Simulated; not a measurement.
# Li on Al(110): change of the work function, part 2 of 5

Wanted: Δφ(θ) for Li/Al(110), starting from the top site.

Plane-wave DFT, PBE, built-in PAW.

So far, work function, upper face (eV): step 2 (the clean slab) 3.99.

## (3) The covered slab, k-mesh 3×4×1, coverage 0.111 ML

System of this step: Li/Al(110). The cell holds 46 atoms: 45 Al and 1 Li. Its edges and angles: a = 12.150 Å, b = 8.591 Å, c = 26.249 Å, α = 90.0°, β = 90.0°, γ = 90.0°. Vacuum lies along c.

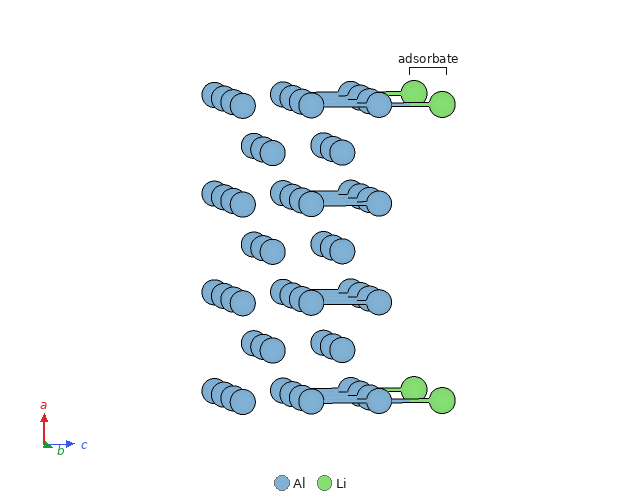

The cell of this step (aluminium light blue, lithium green). Some periodic images of atoms are drawn too.

The clean slab as it ended is repeated in the plane and the adsorbate is set on one face; the cell's size fixes the coverage, and the k-mesh shrinks with it to keep the sampling density about even. Adsorbate and upper layers relax, since the dipole depends on the height.

File input.yaml:

```yaml
crystal:
  lattice:
    - [12.15, 0.0, 0.0]
    - [0.0, 8.5913473914, 0.0]
    - [0.0, 0.0, 26.2490817459]
  atoms:
    - { symbol: Al, position: [0.0, 0.0, 0.3428691368] }
    - { symbol: Al, position: [0.1666666667, 0.1666666667, 0.3974192824] }
    - { symbol: Al, position: [0.0, 0.0, 0.4508543951] }
    - { symbol: Al, position: [0.1666666667, 0.1666666667, 0.5070859147] }
    - { symbol: Al, position: [0.0, 0.0, 0.557527379] }
    - { symbol: Al, position: [0.0, 0.3333333333, 0.3428691368] }
    - { symbol: Al, position: [0.1666666667, 0.5, 0.3974192824] }
    - { symbol: Al, position: [0.0, 0.3333333333, 0.4508543951] }
    - { symbol: Al, position: [0.1666666667, 0.5, 0.5070859147] }
    - { symbol: Al, position: [0.0, 0.3333333333, 0.557527379] }
    - { symbol: Al, position: [0.0, 0.6666666667, 0.3428691368] }
    - { symbol: Al, position: [0.1666666667, 0.8333333333, 0.3974192824] }
    - { symbol: Al, position: [0.0, 0.6666666667, 0.4508543951] }
    - { symbol: Al, position: [0.1666666667, 0.8333333333, 0.5070859147] }
    - { symbol: Al, position: [0.0, 0.6666666667, 0.557527379] }
    - { symbol: Al, position: [0.3333333333, 0.0, 0.3428691368] }
    - { symbol: Al, position: [0.5, 0.1666666667, 0.3974192824] }
    - { symbol: Al, position: [0.3333333333, 0.0, 0.4508543951] }
    - { symbol: Al, position: [0.5, 0.1666666667, 0.5070859147] }
    - { symbol: Al, position: [0.3333333333, 0.0, 0.557527379] }
    - { symbol: Al, position: [0.3333333333, 0.3333333333, 0.3428691368] }
    - { symbol: Al, position: [0.5, 0.5, 0.3974192824] }
    - { symbol: Al, position: [0.3333333333, 0.3333333333, 0.4508543951] }
    - { symbol: Al, position: [0.5, 0.5, 0.5070859147] }
    - { symbol: Al, position: [0.3333333333, 0.3333333333, 0.557527379] }
    - { symbol: Al, position: [0.3333333333, 0.6666666667, 0.3428691368] }
    - { symbol: Al, position: [0.5, 0.8333333333, 0.3974192824] }
    - { symbol: Al, position: [0.3333333333, 0.6666666667, 0.4508543951] }
    - { symbol: Al, position: [0.5, 0.8333333333, 0.5070859147] }
    - { symbol: Al, position: [0.3333333333, 0.6666666667, 0.557527379] }
    - { symbol: Al, position: [0.6666666667, 0.0, 0.3428691368] }
    - { symbol: Al, position: [0.8333333333, 0.1666666667, 0.3974192824] }
    - { symbol: Al, position: [0.6666666667, 0.0, 0.4508543951] }
    - { symbol: Al, position: [0.8333333333, 0.1666666667, 0.5070859147] }
    - { symbol: Al, position: [0.6666666667, 0.0, 0.557527379] }
    - { symbol: Al, position: [0.6666666667, 0.3333333333, 0.3428691368] }
    - { symbol: Al, position: [0.8333333333, 0.5, 0.3974192824] }
    - { symbol: Al, position: [0.6666666667, 0.3333333333, 0.4508543951] }
    - { symbol: Al, position: [0.8333333333, 0.5, 0.5070859147] }
    - { symbol: Al, position: [0.6666666667, 0.3333333333, 0.557527379] }
    - { symbol: Al, position: [0.6666666667, 0.6666666667, 0.3428691368] }
    - { symbol: Al, position: [0.8333333333, 0.8333333333, 0.3974192824] }
    - { symbol: Al, position: [0.6666666667, 0.6666666667, 0.4508543951] }
    - { symbol: Al, position: [0.8333333333, 0.8333333333, 0.5070859147] }
    - { symbol: Al, position: [0.6666666667, 0.6666666667, 0.557527379] }
    - { symbol: Li, position: [0.0, 0.0, 0.6571308632] }
kpoints:
  mp_grid: { grid: [3, 4, 1] }
hamiltonian:
  xc: pbe
scf:
  occupations: { method: fermi_dirac, width: 0.1 }
  convergence: { dr2_threshold: 1.0e-08 }
efield:
  axis: 3
  dipole_correction: true
  ramp_position: 0.97
  ramp_width: 0.06
relax:
  f_tol: 0.02
  max_steps: 60
  constraints:
    - { sites: [0, 1, 5, 6, 10, 11, 15, 16, 20, 21, 25, 26, 30, 31, 35, 36, 40, 41] }
output:
  bader: true
  write_potential: true
  write_density: true
  volumetric_format: npy
```

Started as:

```sh
> dft run input.yaml --threads 4 --pin off --max-ram 6144MiB --backend cpu --events-out ev --progress --plain --runs-dir out
```

Numbers of over 12 decimals in the logs are rounded to 6 here.

What it wrote:

```text
[...]
Crystal: 46 atoms, lattice volume = 2740.007 Å³
Basis set: ecut = 420 eV, 53651 PW (Γ), exchange–correlation on 180×120×360 points (8 copies of the dense FFT grid, shifted against one another)
Bands: 115, of which v1, the nominal top of the filled ones, is band 69 counted from 1 (68 counted from 0)
Symmetry: 4 space group operations
[...]
k-points: 6 of 12
[...]
SCF iter   1: F=—  HF=-24379.651934 eV  |F-HF|=—  |Δ(HF+E_count)|=         —  Δρ=1.43e-3  dr2=5.96e-1  ethr=1.77e-3  p=0.595 e·Å  D=3.93e-2 V/Å  ΔV_dip=-1.03 eV  dr2_dipole=3.11e-4  V_vac-E_F(+/−)=2.95/3.98 eV  ⟨swp⟩=19.3  Hψ=4972  notcnv=0  defer=12
[...]
SCF iter   9: F=-24379.611820 eV  HF=-24379.611820 eV  |F-HF|=3.69e-9  |Δ(HF+E_count)|=   3.72e-8  Δρ=1.07e-7  dr2=9.30e-10  ethr=7.25e-12  p=0.738 e·Å  D=4.88e-2 V/Å  ΔV_dip=-1.28 eV  dr2_dipole=1.59e-11  V_vac-E_F(+/−)=2.70/3.98 eV  ⟨swp⟩=10.2  Hψ=4422  notcnv=0
SCF 1 converged in 9 iterations: F = -24379.611820 eV  dr2 = 9.30e-10
[...]
relax step   1: F+E_penalty+E_count = -24379.61182001 eV  Δ(F+E_penalty+E_count) = +0.000e0 eV  max|allowed force component| = 1.788e-1 eV/Å  Δτ_max = 0.0000 Å  (9 SCF iters, accepted)
[...]
SCF iter   8: F=-24379.658758 eV  HF=-24379.658758 eV  |F-HF|=1.21e-8  |Δ(HF+E_count)|=   1.07e-7  Δρ=1.82e-7  dr2=2.94e-9  ethr=7.25e-12  p=0.698 e·Å  D=4.61e-2 V/Å  ΔV_dip=-1.21 eV  dr2_dipole=1.05e-10  V_vac-E_F(+/−)=2.77/3.98 eV  ⟨swp⟩=10.8  Hψ=4524  notcnv=0
SCF 2 converged in 8 iterations: F = -24379.658758 eV  dr2 = 2.94e-9
relax step   2: F+E_penalty+E_count = -24379.65875827 eV  Δ(F+E_penalty+E_count) = -4.694e-2 eV  max|allowed force component| = 4.921e-2 eV/Å  Δτ_max = 0.1949 Å  (8 SCF iters, accepted)
SCF iter   1: F=—  HF=-24379.662013 eV  |F-HF|=—  |Δ(HF+E_count)|=         —  Δρ=2.25e-4  dr2=4.58e-3  ethr=6.76e-5  p=0.698 e·Å  D=4.61e-2 V/Å  ΔV_dip=-1.21 eV  dr2_dipole=3.21e-4  V_vac-E_F(+/−)=2.77/3.98 eV  ⟨swp⟩=2.0  Hψ=1432  notcnv=0  defer=13
[...]
SCF iter   7: F=-24379.662763 eV  HF=-24379.662763 eV  |F-HF|=8.48e-9  |Δ(HF+E_count)|=   4.09e-8  Δρ=1.36e-7  dr2=1.86e-9  ethr=7.25e-12  p=0.681 e·Å  D=4.50e-2 V/Å  ΔV_dip=-1.18 eV  dr2_dipole=7.69e-11  V_vac-E_F(+/−)=2.80/3.98 eV  ⟨swp⟩=11.0  Hψ=4408  notcnv=0
SCF 3 converged in 7 iterations: F = -24379.662763 eV  dr2 = 1.86e-9
relax step   3: F+E_penalty+E_count = -24379.66276349 eV  Δ(F+E_penalty+E_count) = -4.005e-3 eV  max|allowed force component| = 2.637e-2 eV/Å  Δτ_max = 0.0378 Å  (7 SCF iters, accepted)
SCF iter   1: F=—  HF=-24379.662247 eV  |F-HF|=—  |Δ(HF+E_count)|=         —  Δρ=9.20e-5  dr2=6.28e-4  ethr=5.05e-6  p=0.681 e·Å  D=4.50e-2 V/Å  ΔV_dip=-1.18 eV  dr2_dipole=3.25e-5  V_vac-E_F(+/−)=2.80/3.98 eV  ⟨swp⟩=2.3  Hψ=1455  notcnv=0  defer=16
[...]
SCF iter   6: F=-24379.663185 eV  HF=-24379.663185 eV  |F-HF|=9.99e-9  |Δ(HF+E_count)|=   5.66e-8  Δρ=1.47e-7  dr2=1.83e-9  ethr=7.25e-12  p=0.677 e·Å  D=4.47e-2 V/Å  ΔV_dip=-1.17 eV  dr2_dipole=1.12e-10  V_vac-E_F(+/−)=2.80/3.98 eV  ⟨swp⟩=10.5  Hψ=4316  notcnv=0
SCF 4 converged in 6 iterations: F = -24379.663185 eV  dr2 = 1.83e-9
relax step   4: F+E_penalty+E_count = -24379.66318533 eV  Δ(F+E_penalty+E_count) = -4.218e-4 eV  max|allowed force component| = 1.315e-2 eV/Å  Δτ_max = 0.0117 Å  (6 SCF iters, accepted)
NSCF: frozen V_eff on 6 k-points
[...]
SCF converged after 6 iterations
Free energy (F): -24379.663185 eV
[...]
Internal energy: -24379.010431 eV  (E = F + TS)
E sigma→0 (E₀):  -24379.336808 eV
Entropy (-TS):   -0.652755 eV (-14.190 meV/atom)
Fermi energy:    -0.238510 eV
Dipole field:    D = 0.044684 V/Å  (p = 0.676621 e·Å, saw-weighted, corrected)
Work function:   Φ+ = 2.8049 eV   Φ− = 3.9778 eV
[...]
--- Forces (eV/Å), atoms counted from 1 ---
  atom   1  Al     0.00000000     0.00000000     0.07776091
  atom   2  Al    -0.01752718     0.02036369    -0.21108358
  atom   3  Al     0.00000000     0.00000000    -0.01315264
  atom   4  Al    -0.00359659    -0.00340025    -0.00051183
  atom   5  Al     0.00000000     0.00000000     0.00314915
  atom   6  Al     0.00000000    -0.01057298     0.18974277
  atom   7  Al    -0.02442280     0.00000000    -0.19469928
  atom   8  Al     0.00000000     0.00294341     0.00017943
  atom   9  Al     0.00171890     0.00000000     0.00341805
  atom  10  Al     0.00000000    -0.00014908     0.00484539
  atom  11  Al     0.00000000     0.01057298     0.18974277
  atom  12  Al    -0.01752718    -0.02036369    -0.21108358
  atom  13  Al     0.00000000    -0.00294341     0.00017943
  atom  14  Al    -0.00359659     0.00340025    -0.00051183
  atom  15  Al     0.00000000     0.00014908     0.00484539
  atom  16  Al    -0.00705890     0.00000000     0.22905817
  atom  17  Al     0.00000000     0.00392225    -0.17973182
  atom  18  Al    -0.00006801     0.00000000     0.00029920
  atom  19  Al     0.00000000    -0.00097989    -0.00092779
  atom  20  Al     0.00102370     0.00000000    -0.00064577
  atom  21  Al     0.00480140     0.00280581     0.22173401
  atom  22  Al     0.00000000     0.00000000    -0.21373400
  atom  23  Al    -0.00145111    -0.00070231    -0.00014835
  atom  24  Al     0.00000000     0.00000000     0.00090918
  atom  25  Al    -0.00058964    -0.00156139     0.00008892
  atom  26  Al     0.00480140    -0.00280581     0.22173401
  atom  27  Al     0.00000000    -0.00392225    -0.17973182
  atom  28  Al    -0.00145111     0.00070231    -0.00014835
  atom  29  Al     0.00000000     0.00097989    -0.00092779
  atom  30  Al    -0.00058964     0.00156139     0.00008892
  atom  31  Al     0.00705890     0.00000000     0.22905817
  atom  32  Al     0.01752718     0.02036369    -0.21108358
  atom  33  Al     0.00006801     0.00000000     0.00029920
  atom  34  Al     0.00359659    -0.00340025    -0.00051183
  atom  35  Al    -0.00102370     0.00000000    -0.00064577
  atom  36  Al    -0.00480140     0.00280581     0.22173401
  atom  37  Al     0.02442280     0.00000000    -0.19469928
  atom  38  Al     0.00145111    -0.00070231    -0.00014835
  atom  39  Al    -0.00171890     0.00000000     0.00341805
  atom  40  Al     0.00058964    -0.00156139     0.00008892
  atom  41  Al    -0.00480140    -0.00280581     0.22173401
  atom  42  Al     0.01752718    -0.02036369    -0.21108358
  atom  43  Al     0.00145111     0.00070231    -0.00014835
  atom  44  Al     0.00359659     0.00340025    -0.00051183
  atom  45  Al     0.00058964     0.00156139     0.00008892
  atom  46  Li     0.00000000     0.00000000     0.00170119
  max |Σ_I F_I| component: 2.72e-5 eV/Å
--- Band table (eV; the first three rows and the last of 6) ---
  k-point 0: bands = [... 65 lower, -0.6859, -0.6843, -0.6698, -0.6678, -0.2536, -0.2326, -0.1988, -0.1945, ... 42 higher]
  k-point 1: bands = [... 65 lower, -0.5424, -0.1729, -0.1694, -0.1394, -0.0463, 0.0203, 0.1189, 0.1490, ... 42 higher]
  k-point 2: bands = [... 65 lower, -0.7014, -0.6238, -0.6123, -0.6017, -0.4544, -0.4420, 0.2458, 0.3376, ... 42 higher]
  k-point 5: bands = [... 65 lower, -0.6238, -0.1448, 0.0931, 0.1718, 0.2027, 0.2858, 0.3355, 0.3601, ... 42 higher]
--- Relaxed structure (4 steps of the walk, 4 accepted, 0 SCFs on fresh bases) ---
  F+E_penalty+E_count = -24379.66318533 eV   max|allowed force component| = 1.315e-2 eV/Å
  atoms:
    - { symbol: Al, position: [0.0, 0.0, 0.342869] }
    - { symbol: Al, position: [0.1666666667, 0.166667, 0.3974192824] }
    - { symbol: Al, position: [0.0, 0.0, 0.448608] }
    - { symbol: Al, position: [0.166880, 0.168580, 0.505007] }
    - { symbol: Al, position: [0.0, 0.0, 0.551113] }
    - { symbol: Al, position: [0.0, 0.3333333333, 0.342869] }
    - { symbol: Al, position: [0.1666666667, 0.5, 0.3974192824] }
    - { symbol: Al, position: [0, 0.333820, 0.450358] }
    - { symbol: Al, position: [0.165501, 0.5, 0.505880] }
    - { symbol: Al, position: [0, 0.332689, 0.557550] }
    - { symbol: Al, position: [0.0, 0.6666666667, 0.342869] }
    - { symbol: Al, position: [0.1666666667, 0.8333333333, 0.3974192824] }
    - { symbol: Al, position: [0, 0.666180, 0.450358] }
    - { symbol: Al, position: [0.166880, 0.831420, 0.505007] }
    - { symbol: Al, position: [0, 0.667311, 0.557550] }
    - { symbol: Al, position: [0.333333, 0.0, 0.342869] }
    - { symbol: Al, position: [0.5, 0.166667, 0.3974192824] }
    - { symbol: Al, position: [0.333780, 0.0, 0.450327] }
    - { symbol: Al, position: [0.5, 0.166506, 0.506385] }
    - { symbol: Al, position: [0.331101, 0.0, 0.556086] }
    - { symbol: Al, position: [0.333333, 0.3333333333, 0.342869] }
    - { symbol: Al, position: [0.5, 0.5, 0.3974192824] }
    - { symbol: Al, position: [0.333866, 0.333996, 0.450224] }
    - { symbol: Al, position: [0.5, 0.5, 0.506051] }
    - { symbol: Al, position: [0.332419, 0.333803, 0.555942] }
    - { symbol: Al, position: [0.333333, 0.6666666667, 0.342869] }
    - { symbol: Al, position: [0.5, 0.8333333333, 0.3974192824] }
    - { symbol: Al, position: [0.333866, 0.666004, 0.450224] }
    - { symbol: Al, position: [0.5, 0.833494, 0.506385] }
    - { symbol: Al, position: [0.332419, 0.666197, 0.555942] }
    - { symbol: Al, position: [0.6666666667, 0.0, 0.342869] }
    - { symbol: Al, position: [0.833333, 0.166667, 0.3974192824] }
    - { symbol: Al, position: [0.666220, 0.0, 0.450327] }
    - { symbol: Al, position: [0.833120, 0.168580, 0.505007] }
    - { symbol: Al, position: [0.668899, 0.0, 0.556086] }
    - { symbol: Al, position: [0.6666666667, 0.3333333333, 0.342869] }
    - { symbol: Al, position: [0.833333, 0.5, 0.3974192824] }
    - { symbol: Al, position: [0.666134, 0.333996, 0.450224] }
    - { symbol: Al, position: [0.834499, 0.5, 0.505880] }
    - { symbol: Al, position: [0.667581, 0.333803, 0.555942] }
    - { symbol: Al, position: [0.6666666667, 0.6666666667, 0.342869] }
    - { symbol: Al, position: [0.833333, 0.8333333333, 0.3974192824] }
    - { symbol: Al, position: [0.666134, 0.666004, 0.450224] }
    - { symbol: Al, position: [0.833120, 0.831420, 0.505007] }
    - { symbol: Al, position: [0.667581, 0.666197, 0.555942] }
    - { symbol: Li, position: [0.0, 0.0, 0.647924] }
--- Bader charges: 46 sites ---
  site symbol  charge [e]  shift [e]
     0     Al      0.0525     0.0003
     1     Al     -0.0301     0.0000
     2     Al     -0.0168     0.0007
     3     Al      0.0061     0.0001
     4     Al     -0.5208     0.0006
     5     Al      0.0509     0.0001
     6     Al     -0.0333     0.0000
     7     Al     -0.0468     0.0002
     8     Al      0.0145     0.0000
     9     Al     -0.0500     0.0001
    10     Al      0.0509     0.0001
    11     Al     -0.0302     0.0000
    12     Al     -0.0468     0.0002
    13     Al      0.0061     0.0001
    14     Al     -0.0500     0.0001
    15     Al      0.0634     0.0001
    16     Al     -0.0336     0.0000
    17     Al     -0.0685     0.0004
    18     Al      0.0250     0.0000
    19     Al     -0.0206     0.0003
    20     Al      0.0609     0.0001
    21     Al     -0.0361     0.0000
    22     Al     -0.0692     0.0004
    23     Al      0.0276     0.0000
    24     Al     -0.0067     0.0002
    25     Al      0.0609     0.0001
    26     Al     -0.0336     0.0000
    27     Al     -0.0692     0.0004
    28     Al      0.0250     0.0000
    29     Al     -0.0066     0.0002
    30     Al      0.0634     0.0001
    31     Al     -0.0302     0.0000
    32     Al     -0.0685     0.0004
    33     Al      0.0061     0.0001
    34     Al     -0.0205     0.0003
    35     Al      0.0609     0.0001
    36     Al     -0.0333     0.0000
    37     Al     -0.0693     0.0004
    38     Al      0.0145     0.0000
    39     Al     -0.0067     0.0002
    40     Al      0.0609     0.0001
    41     Al     -0.0301     0.0000
    42     Al     -0.0693     0.0004
    43     Al      0.0061     0.0001
    44     Al     -0.0067     0.0002
    45     Li      0.8477     0.0003
  estimated error of the sums over rays = 4.6e-4 e
```

Elapsed: 5 min, on 4 threads of Intel Xeon 6975P-C (Granite Rapids), shared host; peak memory 4.9 GiB.

The steps of the relaxation:

| step | energy less that of the first step (eV) | largest force component (eV/Å) |
| --- | --- | --- |
| 1 | 0.0000 | 0.1788 |
| 2 | -0.0469 | 0.0492 |
| 3 | -0.0509 | 0.0264 |
| 4 | -0.0514 | 0.0132 |

The run keeps the 4 symmetry operations that it works with, so distortions that break them were not tested.

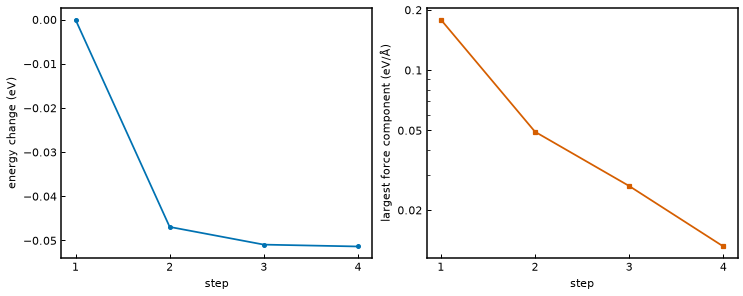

Energy and largest force along the relaxation.

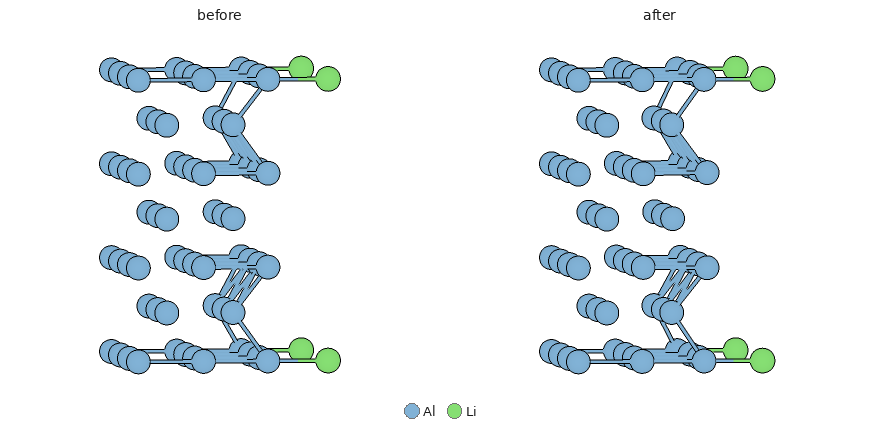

The structure before and after the relaxation, drawn at the same scale.

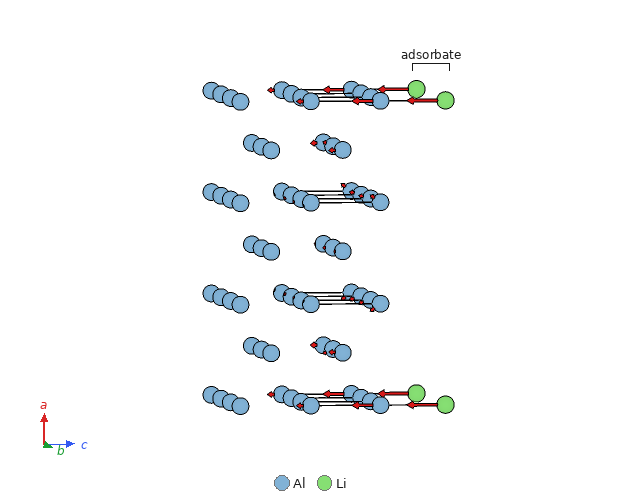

Displacements in the relaxation, exaggerated; the longest in the cell stands for 0.24 Å. Some periodic images of atoms are drawn too.

The atoms that moved most (Å):

| atom | dx | dy | dz | length |
| --- | --- | --- | --- | --- |
| Li46 | 0.000 | 0.000 | -0.242 | 0.242 |
| Al5 | 0.000 | 0.000 | -0.168 | 0.168 |
| Al3 | 0.000 | 0.000 | -0.059 | 0.059 |
| Al34 | -0.003 | 0.016 | -0.055 | 0.057 |
| Al4 | 0.003 | 0.016 | -0.055 | 0.057 |
| Al44 | -0.003 | -0.016 | -0.055 | 0.057 |
| Al14 | 0.003 | -0.016 | -0.055 | 0.057 |
| Al20 | -0.027 | 0.000 | -0.038 | 0.047 |

Numbers from this step:

```
energy at zero smearing        : -24379.3368 eV
work function, upper face      : 2.805 eV
work function, lower face      : 3.978 eV
dipole along the normal        : 0.6766 e·Å
step between the vacuum levels : -1.173 eV
```

Running mean over 1.432 Å of the planar mean; the ramp of the sawtooth is left out. Table of electron's electrostatic potential energy less the Fermi level by z:

| z (Å) | electron's electrostatic potential energy less the Fermi level (eV) |
| --- | --- |
| 4 | 3.98 |
| 5 | 3.97 |
| 6 | 3.94 |
| 7 | 3.58 |
| 8 | 0.683 |
| 9 | -3.59 |
| 10 | -4.62 |
| 11 | -4.83 |
| 12 | -4.65 |
| 13 | -4.70 |
| 14 | -4.93 |
| 15 | -2.14 |
| 16 | 2.08 |
| 17 | 2.71 |
| 18 | 2.73 |
| 19 | 2.79 |
| 20 | 2.80 |
| 21 | 2.80 |
| 22 | 2.80 |
| 23 | 2.80 |

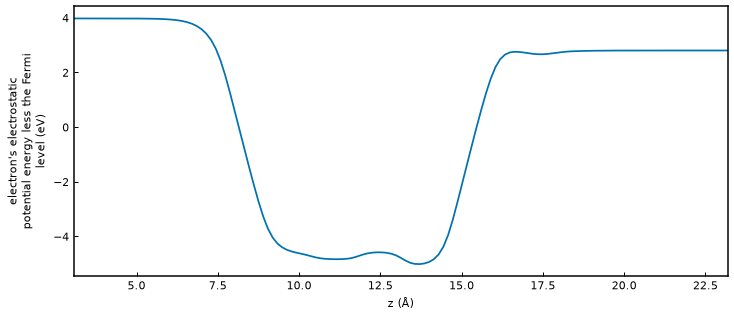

Electron's electrostatic potential energy less the Fermi level, plotted against z.

The relaxation took 4 steps and lowered the energy by 0.051 eV; the largest force on the free atoms ends at 0.013 eV/Å.

The covered face has 2.80 eV, -1.19 eV against the clean one; the bare back face has moved by -0.01 eV, a measure of how thin the slab is.

(Part 2 of 5 ends here.)

[Logs are printed without paths, hosts, clocks, repeated set-up lines and the standing remarks that a program may print on its own settings, such as how far it seeks lower states.]

[Hosts, paths, dates, database ids (printed as entryN), source tags and the programs' standing remarks are cut or masked in the printed files.]

[Maps of the electrostatic potential energy from the program leave out the sawtooth potential of an applied field or a dipole correction, so their vacuum need not be flat; planar profiles and work functions include it.]
